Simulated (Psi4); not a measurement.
**Single-point calculation, with input and output: BN₂H₅**

- system: BN₂H₅, SMILES NBN
- method: HF/def2-TZVPP, RHF (Psi4 1.11)

The geometry comes from this level: PBE0-D4/def2-TZVP.

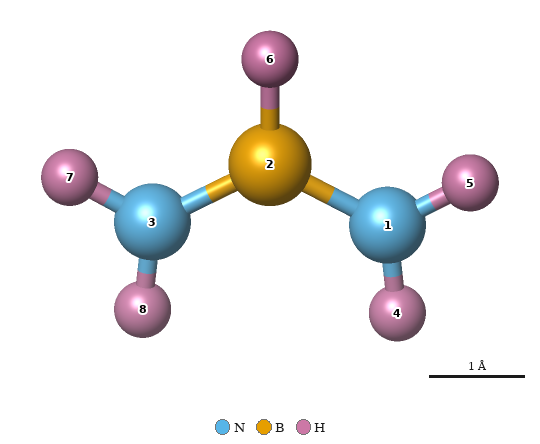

Fig. 1: The structure (ball-and-stick view, seen at a tilt; atoms are numbered from 1 in the order of the input). Bond lengths as drawn: B–H 1.20 Å, B–N 1.41 Å and H–N 1.00 Å.

### The input (run.py)
```python
import psi4

psi4.set_memory(1600000000)
psi4.set_num_threads(1)
psi4.set_output_file('output.dat', False)

m = psi4.geometry("""
N     -0.971000     0.516500    -0.581100
B      0.194200     0.386600     0.200500
N      0.848200    -0.845200     0.401400
H     -1.426800    -0.244500    -1.053400
H     -1.423900     1.400900    -0.713700
H      0.649700     1.368600     0.718000
H      1.676700    -0.919800     0.960900
H      0.545000    -1.720300     0.011600
units angstrom
symmetry c1
""")

options = {'basis': 'def2-TZVPP', 'scf_type': 'df', 'level_shift': 0.5}
psi4.set_options(options)

result, w = psi4.energy("hf", return_wfn=True)
print('E =', round(result, 9))
for k, v in sorted(psi4.core.scalar_variables().items()):
    print(f'{k:45s} {v:18.10f}')
```

Run on 1 thread of AMD EPYC (Zen 3), 64 GiB of memory available, shared host.

Launch command:
```bash
python run.py
```

### Log
```
Psi4 1.11 release

   => Loading Basis Set <=

    Name: DEF2-TZVPP
    Role: ORBITAL
    Keyword: BASIS

         ---------------------------------------------------------
                                   SCF
                              RHF Reference
                        1 Threads,   1525 MiB Core
         ---------------------------------------------------------

  ==> Geometry <==

    Molecular point group: c1
    Full point group: C1

    Geometry (in Angstrom), charge = 0, multiplicity = 1:

       Center              X                  Y                   Z               Mass
    ------------   -----------------  -----------------  -----------------  -----------------
         N           -0.980971530905     0.527000920670    -0.572333917466    14.003074004430
         B            0.184228469095     0.397100920670     0.209266082534    11.009305360000
         N            0.838228469095    -0.834699079330     0.410166082534    14.003074004430
         H           -1.436771530905    -0.233999079330    -1.044633917466     1.007825032230
         H           -1.433871530905     1.411400920670    -0.704933917466     1.007825032230
         H            0.639728469095     1.379100920670     0.726766082534     1.007825032230
         H            1.666728469095    -0.909299079330     0.969666082534     1.007825032230
         H            0.535028469095    -1.709799079330     0.020366082534     1.007825032230

  Running in c1 symmetry.

  Rotational constants: A =      1.77914  B =      0.30367  C =      0.25940 [cm^-1]
  Rotational constants: A =  53337.33851  B =   9103.90542  C =   7776.56009 [MHz]
  Nuclear repulsion =   68.852594815844668

  Charge       = 0
  Multiplicity = 1
  Electrons    = 24
  Nalpha       = 12
  Nbeta        = 12

  ==> Algorithm <==

  SCF Algorithm Type is DF.
  DIIS enabled.
  MOM disabled.
  Fractional occupation disabled.
  Guess Type is SAD.
  Energy threshold   = 1.00e-06
  Density threshold  = 1.00e-06
  Integral threshold = 1.00e-12

  ==> Primary Basis <==

  Basis Set: DEF2-TZVPP
    Blend: DEF2-TZVPP
    Number of shells: 63
    Number of basis functions: 163
    Number of Cartesian functions: 183
    Spherical Harmonics?: true
    Max angular momentum: 3

   => Loading Basis Set <=

    Name: (DEF2-TZVPP AUX)
    Role: JKFIT
    Keyword: DF_BASIS_SCF

  ==> Integral Setup <==

  DFHelper Memory: AOs need 0.069 GiB; user supplied 1.118 GiB.
  SCF_SUBTYPE=INCORE selected. In-core MEM_DF algorithm will be used.
  Using in-core AOs.

  ==> MemDFJK: Density-Fitted J/K Matrices <==

    J tasked:                   Yes
    K tasked:                   Yes
    wK tasked:                   No
    Memory [MiB]:              1144
    Algorithm:                 Core
    Schwarz Cutoff:           1E-12
    Mask sparsity (%):       1.1818
    Fitting Condition:        1E-10

   => Auxiliary Basis Set <=

  Basis Set: (DEF2-TZVPP AUX)
    Blend: DEF2-UNIVERSAL-JKFIT
    Number of shells: 105
    Number of basis functions: 319
    Number of Cartesian functions: 375
    Spherical Harmonics?: true
    Max angular momentum: 4

  Minimum eigenvalue in the overlap matrix is 4.5892283693E-04.
  Reciprocal condition number of the overlap matrix is 5.9581418682E-05.
    Using symmetric orthogonalization.

  ==> Pre-Iterations <==

  SCF Guess: Superposition of Atomic Densities via on-the-fly atomic UHF (no occupation information).

   -------------------------
    Irrep   Nso     Nmo
   -------------------------
     A        163     163
   -------------------------
    Total     163     163
   -------------------------

  ==> Iterations <==

                           Total Energy        Delta E     RMS |[F,P]|

   @DF-RHF iter SAD:  -135.69939658276417   -1.35699e+02   0.00000e+00
   @DF-RHF iter   1:  -136.46645546265358   -7.67059e-01   3.78824e-03 DIIS/ADIIS
   @DF-RHF iter   2:  -136.59595556156853   -1.29500e-01   2.02316e-03 DIIS/ADIIS
   @DF-RHF iter   3:  -136.63875237107527   -4.27968e-02   2.16797e-04 DIIS/ADIIS
   @DF-RHF iter   4:  -136.63980031859739   -1.04795e-03   4.99067e-05 DIIS
   @DF-RHF iter   5:  -136.63984347531456   -4.31567e-05   1.00743e-05 DIIS
   @DF-RHF iter   6:  -136.63984629655920   -2.82124e-06   2.00895e-06 DIIS
   @DF-RHF iter   7:  -136.63984644229990   -1.45741e-07   5.85897e-07 DIIS
  Energy and wave function converged.

  ==> Post-Iterations <==

    Orbital Energies [Eh]
    ---------------------

    Doubly Occupied:

       1A    -15.527232     2A    -15.527216     3A     -7.578236
       4A     -1.156923     5A     -1.118181     6A     -0.710531
       7A     -0.681675     8A     -0.651328     9A     -0.586199
      10A     -0.480694    11A     -0.459044    12A     -0.378316

    Virtual:

      13A      0.127681    14A      0.149775    15A      0.151654
      16A      0.170995    17A      0.211427    18A      0.216780
      19A      0.240397    20A      0.269955    21A      0.297504
      22A      0.330272    23A      0.407696    24A      0.471427
      25A      0.513690    26A      0.526900    27A      0.530829
      28A      0.569323    29A      0.576132    30A      0.601602
      31A      0.601643    32A      0.602507    33A      0.640952
      34A      0.666154    35A      0.685290    36A      0.696890
      37A      0.706484    38A      0.827223    39A      0.864872
      40A      0.876787    41A      0.895469    42A      0.899673
      43A      0.940989    44A      1.017013    45A      1.110119
      46A      1.133920    47A      1.155339    48A      1.166593
      49A      1.204642    50A      1.210951    51A      1.242339
      52A      1.257295    53A      1.299878    54A      1.306118
      55A      1.389018    56A      1.456578    57A      1.458067
      58A      1.518757    59A      1.518876    60A      1.591915
      61A      1.597963    62A      1.663256    63A      1.704024
      64A      1.713258    65A      1.725572    66A      1.748096
      67A      1.804508    68A      1.857943    69A      1.878324
      70A      2.033903    71A      2.157582    72A      2.196789
      73A      2.240668    74A      2.252777    75A      2.333567
      76A      2.334119    77A      2.365371    78A      2.371931
      79A      2.497236    80A      2.565221    81A      2.597995
      82A      2.695381    83A      2.705087    84A      2.767132
      85A      2.782244    86A      2.790479    87A      2.797449
      88A      3.005956    89A      3.042302    90A      3.186714
      91A      3.200750    92A      3.329324    93A      3.400312
      94A      3.455911    95A      3.471181    96A      3.488560
      97A      3.525606    98A      3.555680    99A      3.573198
     100A      3.608757   101A      3.640066   102A      3.694084
     103A      3.755547   104A      3.769253   105A      3.852800
     106A      3.916422   107A      3.919627   108A      3.977403
     109A      4.047230   110A      4.070323   111A      4.094950
     112A      4.182606   113A      4.219683   114A      4.243134
     115A      4.274877   116A      4.340548   117A      4.341145
     118A      4.360011   119A      4.365055   120A      4.418748
     121A      4.459081   122A      4.503268   123A      4.507918
     124A      4.593058   125A      4.599083   126A      4.664188
     127A      4.747728   128A      4.803520   129A      4.840843
     130A      4.878630   131A      4.898494   132A      5.066740
     133A      5.099321   134A      5.121308   135A      5.148728
     136A      5.156759   137A      5.182428   138A      5.186594
     139A      5.248316   140A      5.324322   141A      5.411892
     142A      5.458734   143A      5.499202   144A      5.583547
     145A      5.893002   146A      5.928648   147A      5.995028
     148A      6.104075   149A      6.106197   150A      6.130688
     151A      6.144349   152A      6.207449   153A      6.258915
     154A      6.280424   155A      6.603928   156A      6.791010
     157A      6.970316   158A      6.973686   159A      7.127468
     160A      7.134511   161A     17.029708   162A     33.858367
     163A     34.163371

    Final Occupation by Irrep:
              A
    DOCC [    12 ]
    NA   [    12 ]
    NB   [    12 ]

  @DF-RHF Final Energy:  -136.63984644229990

   => Energetics <=

    Nuclear Repulsion Energy =             68.8525948158446681
    One-Electron Energy =                -321.2737455145837657
    Two-Electron Energy =                 115.7813042564391992
    Total Energy =                       -136.6398464422998984

Computation Completed

Properties will be evaluated at   0.000000,   0.000000,   0.000000 [a0]

Properties computed using the SCF density matrix

 Multipole Moments:

 ------------------------------------------------------------------------------------
     Multipole            Electronic (a.u.)      Nuclear  (a.u.)        Total (a.u.)
 ------------------------------------------------------------------------------------

 L = 1.  Multiply by 2.5417464519 to convert [e a0] to [Debye]
 Dipole X            :          0.0173212           -0.2026103           -0.1852890
 Dipole Y            :          0.0370848           -0.4364850           -0.3994002
 Dipole Z            :          0.0195013           -0.2298172           -0.2103159
 Magnitude           :                                                    0.4879399

 ------------------------------------------------------------------------------------

	total time  =          3 seconds =       0.05 minutes
```

### Standard output
```
E = -136.639846442
CURRENT ENERGY                                   -136.6398464423
CURRENT REFERENCE ENERGY                         -136.6398464423
DD SOLVATION ENERGY                                 0.0000000000
HF KINETIC ENERGY                                 136.5121467100
HF POTENTIAL ENERGY                              -273.1519931523
HF TOTAL ENERGY                                  -136.6398464423
HF VIRIAL RATIO                                     2.0009354459
NUCLEAR REPULSION ENERGY                           68.8525948158
ONE-ELECTRON ENERGY                              -321.2737455146
PCM POLARIZATION ENERGY                             0.0000000000
PE ENERGY                                           0.0000000000
SCF ITERATION ENERGY                             -136.6398464423
SCF ITERATIONS                                      7.0000000000
SCF TOTAL ENERGY                                 -136.6398464423
TWO-ELECTRON ENERGY                               115.7813042564
```

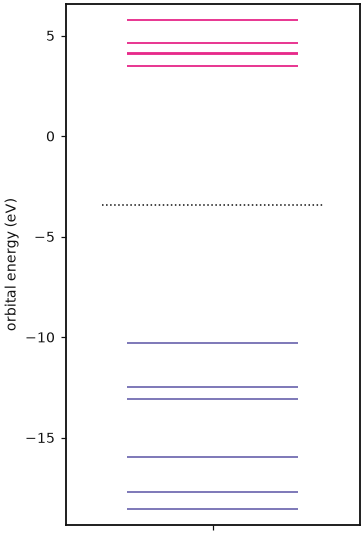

Fig. 2: Orbital energies near the frontier; the dotted line parts filled from empty levels, and levels within 0.02 eV of each other stand side by side. Highest filled −10.29 eV, lowest empty 3.47 eV, 13.76 eV apart.

### Results in brief

- outcome: converged
- total energy: −136.639846 hartree
- basis functions: 163
- HOMO: −10.29 eV
- LUMO: 3.47 eV
- dipole moment: 1.24 D
- wall time: 5.4 s
- peak memory: 0.25 GiB
